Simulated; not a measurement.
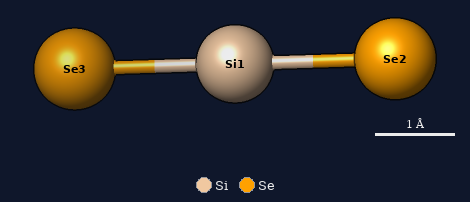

Figure 1. The input geometry of the first run (ball-and-stick view, seen at a tilt; atoms are numbered from 1 in the order of the input). Bond lengths as drawn: Se–Si 2.07 Å.

**SiSe₂: one change and its effect**

System: SiSe₂, multiplicity 3.
Method of the first run: UKS PBE-D4/def2-TZVP.

The geometry: PBE-D4/def2-TZVP start. Text and figures count atoms from 1; the logs count them from 0 in places.

**The input, the first run**
```yaml
crystal:
  periodic: [false, false, false]
  atoms:
    - {symbol: Si, position_ang: [0.000014, -0.000002, 0.000004]}
    - {symbol: Se, position_ang: [-0.070747, -0.141252, 2.067844]}
    - {symbol: Se, position_ang: [0.070723, 0.141255, -2.067838]}
basis:
  gaussian: {orbitals: def2-TZVP}
magnetization: {spin_polarized: true, initial_magnetization: 2}
hamiltonian: {xc: pbe, dispersion: d4}
scf: {lower_state_search: "off"}
output: {orbitals: {seedname: orbitals}}
relax: {f_tol: 0.02, max_steps: 100}
```

Command:
```bash
dft run in.yaml --threads 4 --pin off --events-out ev --progress --plain --max-ram 3916MiB
```

Hardware: 4 threads of Arm Neoverse V1, 23 GiB of memory available, shared host.

**Output, shortened to warnings, some set-up lines, iterations and results (the first run)**
```
[...]
mean field evaluation 1: about -138550.9835 eV, gradient 1.5e1 eV
mean field evaluation 2: about -138550.0232 eV, gradient 1.8e1 eV
mean field evaluation 4: about -138552.0225 eV, gradient 2.3e0 eV
mean field evaluation 8: about -138551.9935 eV, gradient 6.0e-2 eV
mean field evaluation 16: about -138551.9935 eV, gradient 3.1e-4 eV
[... 10 lines ...]
mean field evaluation 96: about -138553.6204 eV, gradient 7.1e-5 eV
relax step   9: F+E_penalty+E_count = -138553.73944470 eV  Δ(F+E_penalty+E_count) = -3.308e-1 eV  max|allowed force component| = 4.669e-1 eV/Å  Δτ_max = 0.1946 Å  (27 SCF …
relax step  10: F+E_penalty+E_count = -138553.86377598 eV  Δ(F+E_penalty+E_count) = -1.243e-1 eV  max|allowed force component| = 1.966e-1 eV/Å  Δτ_max = 0.1950 Å  (27 SCF …
relax step  11: F+E_penalty+E_count = -138553.86668130 eV  Δ(F+E_penalty+E_count) = -2.905e-3 eV  max|allowed force component| = 1.442e-1 eV/Å  Δτ_max = 0.0281 Å  (22 SCF …
relax step  12: F+E_penalty+E_count = -138553.86758521 eV  Δ(F+E_penalty+E_count) = -9.039e-4 eV  max|allowed force component| = 7.524e-3 eV/Å  Δτ_max = 0.0106 Å  (24 SCF …
Total energy: -138553.86761427 eV, -5091.7607196400 hartree
Atom 0 at     0.839423    -0.112181     0.021055 Å, force     0.004507    -0.000602     0.000113 eV/Å
Atom 1 at    -0.480193    -0.064677     1.757422 Å, force    -0.001998     0.000811    -0.007524 eV/Å
Atom 2 at    -0.359240     0.176859    -1.778467 Å, force    -0.002509    -0.000209     0.007411 eV/Å
Dipole moment:     0.156659    -0.020936     0.003929 e Å
Checks for a lower state left out: stability, starts, cluster_reference, orbital_swaps, neighbouring_geometries, increment
```

The input of the second run differs as follows (lines with − go, lines with + come):
```diff
-magnetization: {spin_polarized: true, initial_magnetization: 2}
+magnetization: {spin_polarized: true, initial_magnetization: 4}
```

Predict how the results change.

With the same method and basis, the second run lies 53.2 kcal/mol higher. The HOMO goes from −5.96 to −3.84 eV. The LUMO goes from −5.49 to −5.67 eV. Where the LUMO lies below the HOMO, the two belong to different spins, or the levels aren't filled from the bottom. The dipole moment goes from 0.76 to 0.03 D.

**Output, shortened to warnings, some set-up lines, iterations and results (the second run)**
```
[...]
mean field evaluation 1: about -138547.0770 eV, gradient 1.8e1 eV
mean field evaluation 2: about -138543.6686 eV, gradient 2.8e1 eV
mean field evaluation 4: about -138548.6840 eV, gradient 2.9e0 eV
mean field evaluation 8: about -138548.7480 eV, gradient 8.7e-1 eV
mean field evaluation 16: about -138548.7001 eV, gradient 7.5e-4 eV
[... 13 lines ...]
relax step  11: F+E_penalty+E_count = -138551.35631791 eV  Δ(F+E_penalty+E_count) = -2.177e-1 eV  max|allowed force component| = 4.075e-1 eV/Å  Δτ_max = 0.1950 Å  (30 SCF …
relax step  12: F+E_penalty+E_count = -138551.51844113 eV  Δ(F+E_penalty+E_count) = -1.621e-1 eV  max|allowed force component| = 3.005e-1 eV/Å  Δτ_max = 0.1956 Å  (28 SCF …
mean field evaluation 128: about -138551.4673 eV, gradient 1.1e-2 eV
relax step  13: F+E_penalty+E_count = -138551.53884365 eV  Δ(F+E_penalty+E_count) = -2.040e-2 eV  max|allowed force component| = 3.057e-1 eV/Å  Δτ_max = 0.1950 Å  (28 SCF …
relax step  14: F+E_penalty+E_count = -138551.56131020 eV  Δ(F+E_penalty+E_count) = -2.247e-2 eV  max|allowed force component| = 1.699e-2 eV/Å  Δτ_max = 0.0669 Å  (22 SCF …
Total energy: -138551.56134051 eV, -5091.6759656423 hartree
Atom 0 at     1.108854    -0.148166     0.027501 Å, force    -0.016993     0.002281    -0.000560 eV/Å
Atom 1 at    -0.606968    -0.031767     1.534975 Å, force     0.008293    -0.001389     0.004063 eV/Å
Atom 2 at    -0.501896     0.179934    -1.562466 Å, force     0.008699    -0.000892    -0.003503 eV/Å
Dipole moment:    -0.006764     0.000904    -0.000172 e Å
Checks for a lower state left out: stability, starts, cluster_reference, orbital_swaps, neighbouring_geometries, increment
```

**The two runs side by side**

```tsv
quantity	the first run	the second run
outcome	converged	converged
total energy (hartree)	−5091.760720	−5091.675966
HOMO (eV)	−5.96	−3.84
LUMO (eV)	−5.49	−5.67
dipole moment (D)	0.76	0.03
⟨S²⟩	2.006	6.007
largest force (eV/Å)	0.008	0.017
basis functions	133	133
wall time (shared host)	19 s	19 s
```
